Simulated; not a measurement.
# Simulated STM of 1T-SnO2 on Pd(111), part 2 of 3

Wanted: filled- and empty-state images of 1T-SnO2 on Pd(111).

Plane-wave DFT, PBE-D3(BJ), built-in PAW (the session's first sound run).

So far, work function, upper face (eV): step 2 (relaxation) 5.35.

### Step 3. Images and spectra

This step: plane-wave DFT, PBE-D3(BJ), built-in PAW; Tersoff-Hamann images.

In the Tersoff-Hamann model the current follows the density of the states between the Fermi level and the bias, at the tip's place. That density is a faint tail, so the mesh is dense, empty bands are added and converged tightly, and narrow windows give the spectrum.

input.yaml reads:

```yaml
crystal:
  lattice:
    - [5.5772036004, 0.0, 0.0]
    - [-2.7886018002, 4.83, 0.0]
    - [0.0, 0.0, 27.8265320234]
  atoms:
    - { symbol: Pd, position: [0.0, 0.0, 0.3054638642] }
    - { symbol: Pd, position: [0.0, 0.5, 0.3054638642] }
    - { symbol: Pd, position: [0.5, 0.0, 0.3054638642] }
    - { symbol: Pd, position: [0.5, 0.5, 0.3054638642] }
    - { symbol: Pd, position: [0.3333333333, 0.1666666667, 0.3861743367] }
    - { symbol: Pd, position: [0.3333333333, 0.6666666667, 0.3861743367] }
    - { symbol: Pd, position: [0.8333333333, 0.1666666667, 0.3861743367] }
    - { symbol: Pd, position: [0.8333333333, 0.6666666667, 0.3861743367] }
    - { symbol: Pd, position: [0.1680201474, 0.3342032875, 0.4655433687] }
    - { symbol: Pd, position: [0.1666666667, 0.8333333333, 0.465325602] }
    - { symbol: Pd, position: [0.6657967125, 0.3338168599, 0.4655433687] }
    - { symbol: Pd, position: [0.6661831401, 0.8319798526, 0.4655433687] }
    - { symbol: Pd, position: [0.000406259, -1.71597e-05, 0.5452746882] }
    - { symbol: Pd, position: [1.71597e-05, 0.5004234187, 0.5452746882] }
    - { symbol: Pd, position: [0.4995765813, -0.000406259, 0.5452746882] }
    - { symbol: Pd, position: [0.5, 0.5, 0.5474519898] }
    - { symbol: O, position: [0.5, 0.5, 0.6342141572] }
    - { symbol: O, position: [0.8333333333, 0.1666666667, 0.6352194911] }
    - { symbol: O, position: [0.1666666667, 0.8333333333, 0.635289653] }
    - { symbol: Sn, position: [0.5000149806, 0.1662079713, 0.6723916749] }
    - { symbol: Sn, position: [0.8337920287, 0.8338070093, 0.6723916749] }
    - { symbol: Sn, position: [0.1661929907, 0.4999850194, 0.6723916749] }
    - { symbol: O, position: [0.5000304063, 0.8317991084, 0.7084693002] }
    - { symbol: O, position: [0.8317687022, 0.4999695937, 0.7084693002] }
    - { symbol: O, position: [0.1682008916, 0.1682312978, 0.7084693002] }
kpoints:
  mp_grid: { grid: [12, 12, 1] }
hamiltonian:
  xc: pbe
  dispersion: d3bj
scf:
  occupations: { method: fermi_dirac, width: 0.05 }
  convergence: { dr2_threshold: 1.0e-09 }
  n_extra_bands: 46
efield:
  axis: 3
  dipole_correction: true
  ramp_position: 0.97
  ramp_width: 0.06
output:
  band_densities:
    - { e_range: [-0.2, 0] }
    - { e_range: [-0.7, 0] }
    - { e_range: [-1.5, 0] }
    - { e_range: [0, 0.2] }
    - { e_range: [0, 0.7] }
    - { e_range: [0, 1.5] }
    - { e_range: [-2.0, -1.8] }
    - { e_range: [-1.8, -1.6] }
    - { e_range: [-1.6, -1.4] }
    - { e_range: [-1.4, -1.2] }
    - { e_range: [-1.2, -1.0] }
    - { e_range: [-1.0, -0.8] }
    - { e_range: [-0.8, -0.6] }
    - { e_range: [-0.6, -0.4] }
    - { e_range: [-0.4, -0.2] }
    - { e_range: [0.2, 0.4] }
    - { e_range: [0.4, 0.6] }
    - { e_range: [0.6, 0.8] }
    - { e_range: [0.8, 1.0] }
    - { e_range: [1.0, 1.2] }
    - { e_range: [1.2, 1.4] }
    - { e_range: [1.4, 1.6] }
    - { e_range: [1.6, 1.8] }
    - { e_range: [1.8, 2.0] }
  band_residual_tolerance: 0.0001
  dos: { projected: true, e_range: [-5, 4] }
  write_potential: true
  write_density: true
  volumetric_format: npy
```

Run with:

```console
$ dft run input.yaml --threads 4 --pin off --max-ram 12288MiB --backend cpu --events-out ev --progress --plain --runs-dir out
```

Numbers of over 12 decimals in the logs are rounded to 6 here.

Log:

```text
[...]
Crystal: 25 atoms, lattice volume = 749.588 Å³
Basis set: ecut = 420 eV, 14733 PW (Γ)
Bands: 229, of which v1, the nominal top of the filled ones, is band 183 counted from 1 (182 counted from 0)
Symmetry: 3 space group operations
[...]
k-points: 26 of 144 (time reversal used)
[...]
SCF iter   1: F=—  HF=-133047.042034 eV  |F-HF|=—  |Δ(HF+E_count)|=         —  Δρ=1.39e-2  dr2=1.78e1  ethr=1.77e-3  p=-0.079 e·Å  D=-1.90e-2 V/Å  ΔV_dip=0.53 eV  dr2_dipole=6.47e0  V_vac-E_F(+/−)=5.38/4.85 eV  ⟨swp⟩=7.9  Hψ=25923  notcnv=0  defer=346
[...]
SCF iter  15: F=-133046.879144 eV  HF=-133046.879144 eV  |F-HF|=4.07e-10  |Δ(HF+E_count)|=  7.86e-10  Δρ=2.06e-7  dr2=7.34e-10  ethr=1.00e-12  p=-0.020 e·Å  D=-4.93e-3 V/Å  ΔV_dip=0.14 eV  dr2_dipole=5.72e-14  V_vac-E_F(+/−)=5.39/5.25 eV  ⟨swp⟩=21.0  Hψ=30915  notcnv=0
SCF 1 converged in 15 iterations: F = -133046.879144 eV  dr2 = 7.34e-10
[...]
SCF converged after 15 iterations
Free energy (F): -133046.879144 eV
[...]
Internal energy: -133046.533294 eV  (E = F + TS)
E sigma→0 (E₀):  -133046.706219 eV
Entropy (-TS):   -0.345850 eV (-13.834 meV/atom)
Fermi energy:    5.084367 eV
Dipole field:    D = -0.004934 V/Å  (p = -0.020439 e·Å, saw-weighted, corrected)
Work function:   Φ+ = 5.3857 eV   Φ− = 5.2484 eV
[...]
--- Band table (eV; the first three rows and the last of 26) ---
  k-point 0: bands = [... 179 lower, 5.1743, 5.1743, 5.3292, 5.3292, 5.3467, 5.3819, 5.3819, 5.3873, ... 42 higher]
  k-point 1: bands = [... 179 lower, 5.1404, 5.1446, 5.2588, 5.2595, 5.2914, 5.3169, 5.3183, 5.3412, ... 42 higher]
  k-point 2: bands = [... 179 lower, 5.0610, 5.0941, 5.0994, 5.1481, 5.2432, 5.2607, 5.2639, 5.3312, ... 42 higher]
  k-point 25: bands = [... 179 lower, 4.8784, 4.8870, 4.9012, 4.9026, 4.9088, 4.9261, 4.9356, 5.0780, ... 42 higher]
--- Band densities, each state counted as filled ---
  window                                       electrons  max residual (eV)  cut levels
  e_range: [-0.2, 0]                           10.500000             3.2e-6           0
  e_range: [-0.7, 0]                           27.819444             3.2e-6           0
  e_range: [-1.5, 0]                           55.222222             3.2e-6           0
  e_range: [0, 0.2]                             6.319444             2.9e-5           0
  e_range: [0, 0.7]                             8.819444             3.5e-5           0
  e_range: [0, 1.5]                            12.583333             3.5e-5           0
  e_range: [-2, -1.8]                           6.305556             1.5e-6           0
  e_range: [-1.8, -1.6]                         5.611111             1.5e-6           0
  e_range: [-1.6, -1.4]                         7.486111             1.9e-6           0
  e_range: [-1.4, -1.2]                         6.986111             1.7e-6           0
  e_range: [-1.2, -1]                           5.416667             1.9e-6           0
  e_range: [-1, -0.8]                           7.277778             1.5e-6           0
  e_range: [-0.8, -0.6]                         8.125000             1.5e-6           0
  e_range: [-0.6, -0.4]                         6.819444             1.9e-6           0
  e_range: [-0.4, -0.2]                         6.750000             2.0e-6           0
  e_range: [0.2, 0.4]                           0.916667             3.0e-5           0
  e_range: [0.4, 0.6]                           1.166667             3.3e-5           0
  e_range: [0.6, 0.8]                           0.750000             3.5e-5           0
  e_range: [0.8, 1]                             1.000000             3.4e-5           0
  e_range: [1, 1.2]                             0.513889             2.9e-5           0
  e_range: [1.2, 1.4]                           1.666667             2.3e-5           0
  e_range: [1.4, 1.6]                           1.222222             1.6e-5           0
  e_range: [1.6, 1.8]                           0.777778             9.9e-6           0
  e_range: [1.8, 2]                             0.875000             1.1e-5           0
```

Elapsed: 3.1 min, on 4 threads of Intel Xeon Platinum 8375C at 2.90GHz (Ice Lake), shared host; peak memory 6.4 GiB.

Numbers from this step:

```yaml
energy_at_zero_smearing: -133046.7062 eV
work_function_upper_face: 5.386 eV
work_function_lower_face: 5.248 eV
dipole_along_the_normal: -0.02044 e·Å
decay_constant_at_minus_0p2_v: 1.208 Å⁻¹
decay_constant_at_minus_0p7_v: 1.223 Å⁻¹
decay_constant_at_minus_1p5_v: 1.242 Å⁻¹
decay_constant_at_plus_0p2_v: 1.188 Å⁻¹
decay_constant_at_plus_0p7_v: 1.162 Å⁻¹
decay_constant_at_plus_1p5_v: 1.134 Å⁻¹
step_between_the_vacuum_levels: 0.1373 eV
```

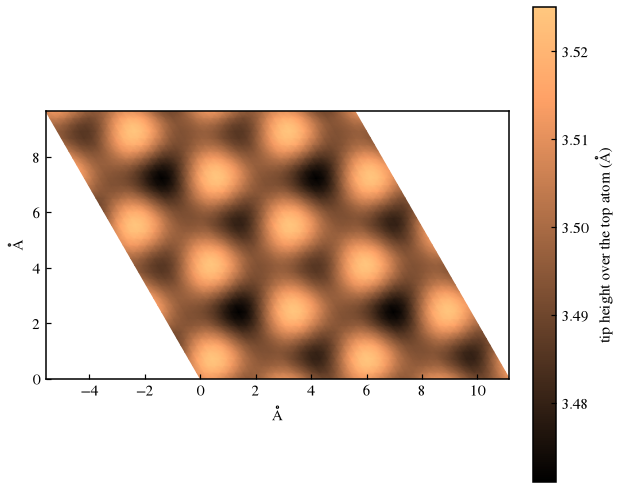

Tip height over the top atom over a1 and a2. Constant current at the density 1.063e-06 e/Å^3, sample bias +0.2 V. The cell is repeated, with its origin at the lower left corner.

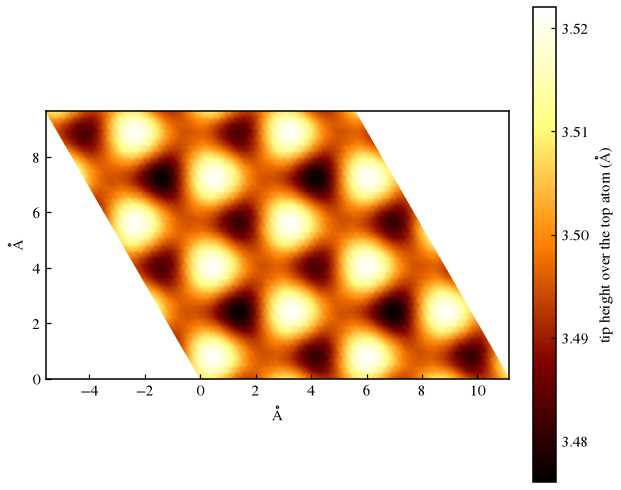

Tip height over the top atom over a1 and a2. Constant current at the density 3.920e-06 e/Å^3, sample bias +0.7 V. The cell is repeated, with its origin at the lower left corner.

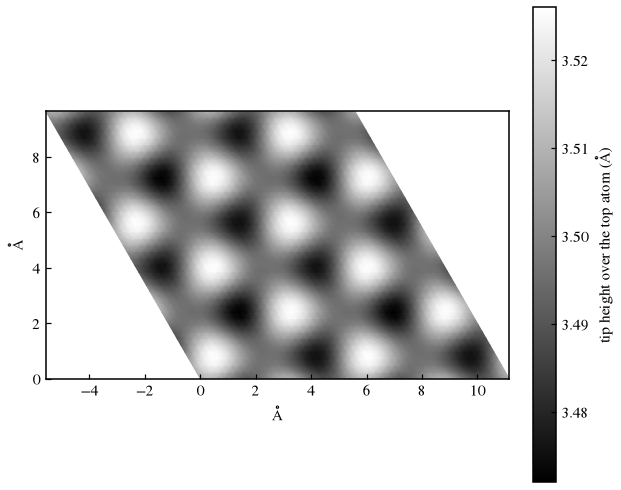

Tip height over the top atom over a1 and a2. Constant current at the density 9.984e-06 e/Å^3, sample bias +1.5 V. The cell is repeated, with its origin at the lower left corner.

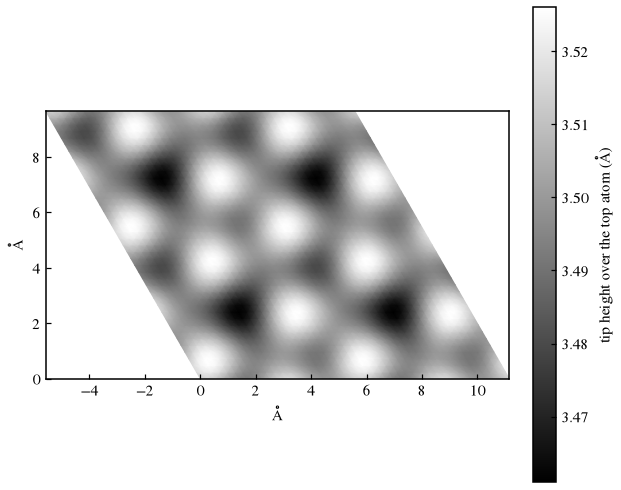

Tip height over the top atom over a1 and a2. Constant current at the density 6.657e-07 e/Å^3, sample bias -0.2 V. The cell is repeated, with its origin at the lower left corner.

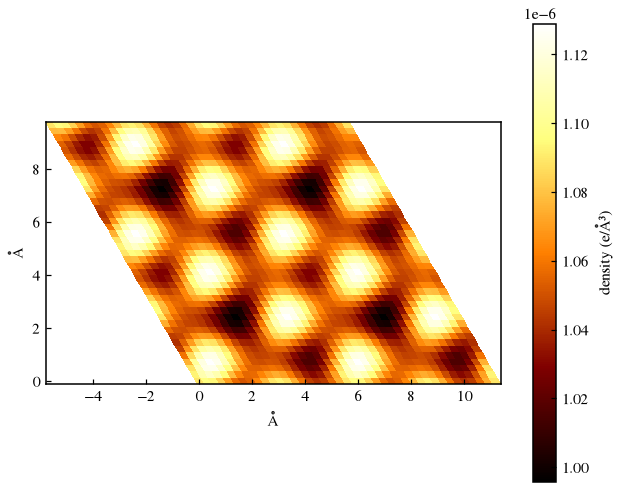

Density over a1 and a2. Constant height 3.5 Å over the top atom, sample bias +0.2 V. The cell is repeated, with its origin at the lower left corner.

Table of local density of states 4 A over the top atom by energy, zero at the Fermi level; values in e/(Å³ eV):

| energy (eV) | mean over the cell | over O (atom 23) | over Sn (atom 20) |
| --- | --- | --- | --- |
| -1.90 | 5.6e-8 | 7.1e-8 | 5.0e-8 |
| -1.70 | 1.0e-7 | 1.2e-7 | 1.0e-7 |
| -1.50 | 2.2e-7 | 2.4e-7 | 2.1e-7 |
| -1.30 | 9.0e-8 | 1.0e-7 | 8.6e-8 |
| -1.10 | 9.5e-8 | 1.1e-7 | 9.0e-8 |
| -0.90 | 4.2e-7 | 4.4e-7 | 4.1e-7 |
| -0.70 | 1.3e-6 | 1.3e-6 | 1.3e-6 |
| -0.50 | 1.2e-6 | 1.2e-6 | 1.1e-6 |
| -0.30 | 1.4e-6 | 1.5e-6 | 1.4e-6 |
| -0.10 | 1.0e-6 | 1.0e-6 | 9.9e-7 |
| 0.10 | 1.6e-6 | 1.7e-6 | 1.6e-6 |
| 0.30 | 9.2e-7 | 9.4e-7 | 9.1e-7 |
| 0.50 | 2.5e-6 | 2.6e-6 | 2.5e-6 |
| 0.70 | 1.2e-6 | 1.3e-6 | 1.2e-6 |
| 0.90 | 3.6e-6 | 3.7e-6 | 3.6e-6 |
| 1.10 | 1.3e-6 | 1.4e-6 | 1.3e-6 |
| 1.30 | 4.9e-6 | 5.1e-6 | 4.9e-6 |
| 1.50 | 2.5e-6 | 2.7e-6 | 2.5e-6 |
| 1.70 | 4.1e-6 | 4.4e-6 | 4.0e-6 |
| 1.90 | 4.7e-6 | 5.0e-6 | 4.6e-6 |

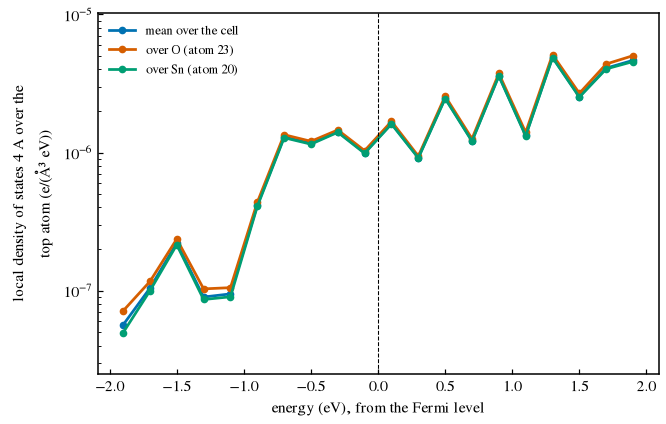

Local density of states 4 A over the top atom against energy.

States from 0 to 0.2 eV. Planar mean of the window's density against height over the top atom:

| height over the top atom (Å) | planar mean of the window's density (e/Å³) |
| --- | --- |
| 1.50 | 8.6e-5 |
| 1.75 | 5.2e-5 |
| 2.00 | 3.1e-5 |
| 2.25 | 1.8e-5 |
| 2.50 | 1.1e-5 |
| 2.75 | 6.0e-6 |
| 3.00 | 3.4e-6 |
| 3.25 | 1.9e-6 |
| 3.50 | 1.1e-6 |
| 3.75 | 5.9e-7 |
| 4.00 | 3.3e-7 |
| 4.25 | 1.8e-7 |
| 4.50 | 9.8e-8 |
| 4.75 | 5.4e-8 |
| 5.00 | 3.0e-8 |
| 5.25 | 1.6e-8 |
| 5.50 | 8.9e-9 |
| 5.75 | 4.9e-9 |
| 6.00 | 2.7e-9 |
| 6.25 | 1.5e-9 |
| 6.50 | 8.1e-10 |
| 6.75 | 4.5e-10 |

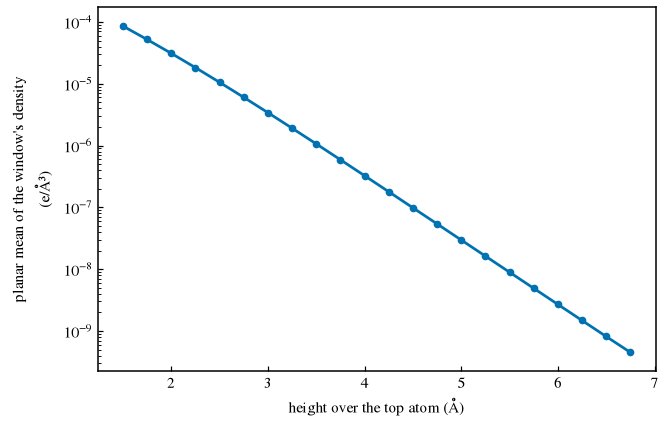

Planar mean of the window's density against height over the top atom.

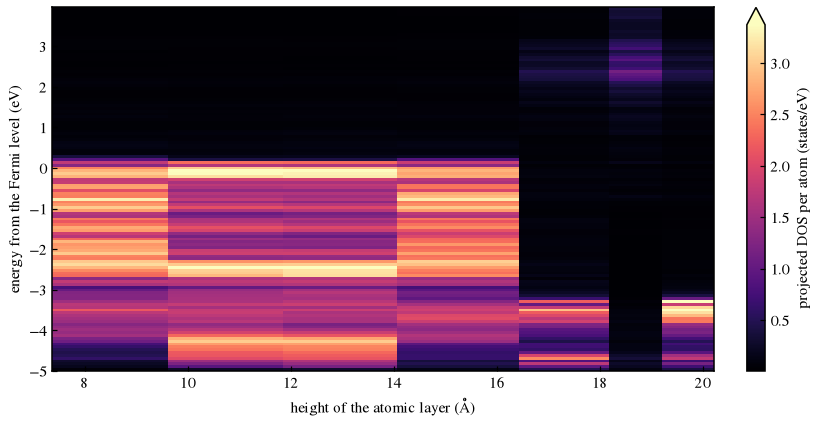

Projected DOS per atom over height of the atomic layer and energy from the Fermi level. Layers: Pd4 Pd4 Pd4 Pd4 O3 Sn3 O3 from below.

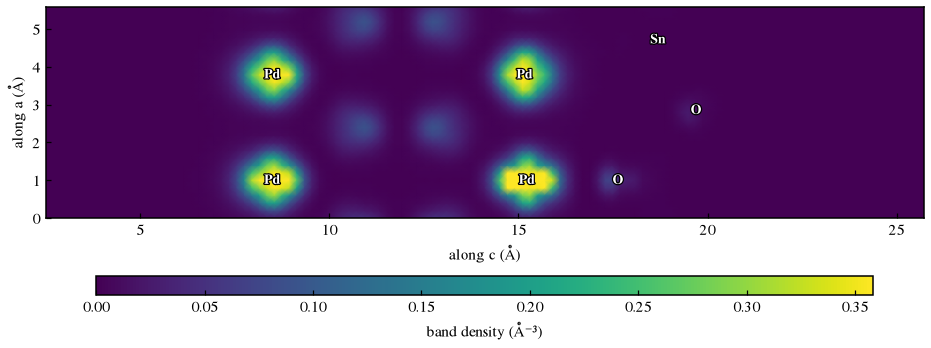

Band density in the ca plane at fractional y = 0.500, with atoms of Pd and O and Sn within 0.2 Å of it. The map starts off the cell's origin, so that atoms lie inside it. The far vacuum is left out of the map.

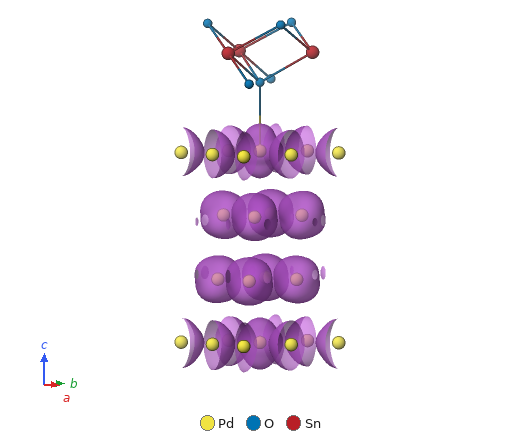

Surface of band density = 0.079 Å⁻³, which holds about 70 % of the integral of its size.

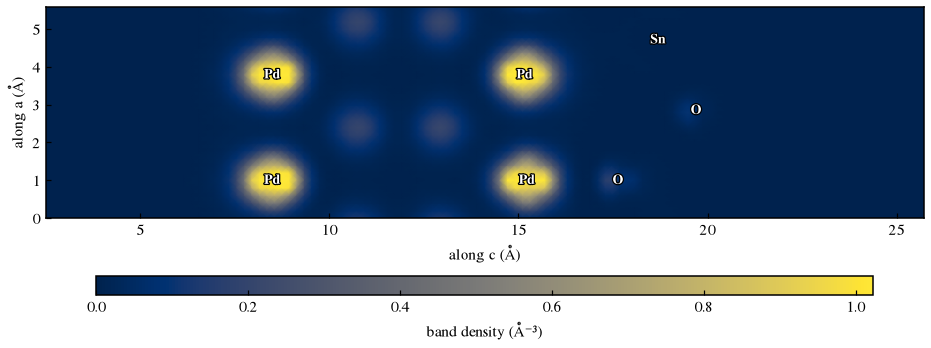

Band density in the ca plane at fractional y = 0.500, with atoms of Pd and O and Sn within 0.2 Å of it. The map starts off the cell's origin, so that atoms lie inside it. The far vacuum is left out of the map.

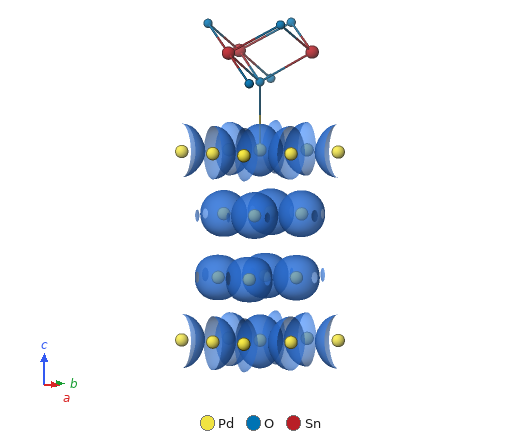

Surface of band density = 0.19 Å⁻³, which holds about 70 % of the integral of its size.

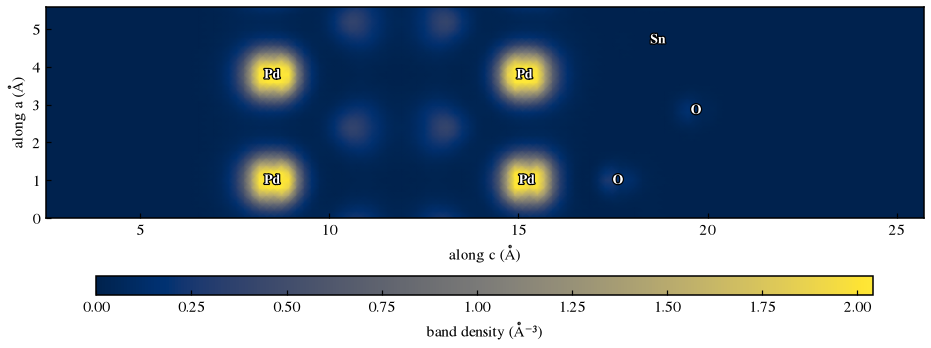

Band density in the ca plane at fractional y = 0.500, with atoms of Pd and O and Sn within 0.2 Å of it. The map starts off the cell's origin, so that atoms lie inside it. The far vacuum is left out of the map.

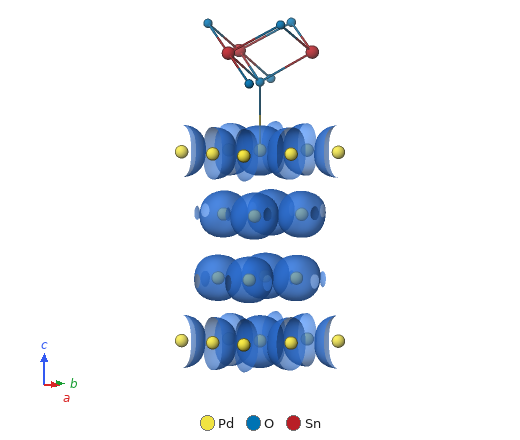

Surface of band density = 0.32 Å⁻³, which holds about 70 % of the integral of its size.

By hand: a state at energy E under a flat barrier decays with κ = 0.512 √(barrier in eV) Å⁻¹. For the window at +0.2 V the mean barrier is 5.39 − (+0.10) = 5.29 eV, so κ = 1.18 Å⁻¹ for states at the zone centre; the fit gives 1.19 Å⁻¹. The two agree.

Over the biases and setpoints the corrugation runs from 0.047 to 0.066 Å.

(Part 2 of 3 ends here.)

[Logs are printed without paths, hosts, clocks, repeated set-up lines and the standing remarks that a program may print on its own settings, such as how far it seeks lower states.]

[Hosts, paths, dates, database ids (printed as entryN), source tags and the programs' standing remarks are cut or masked in the printed files.]
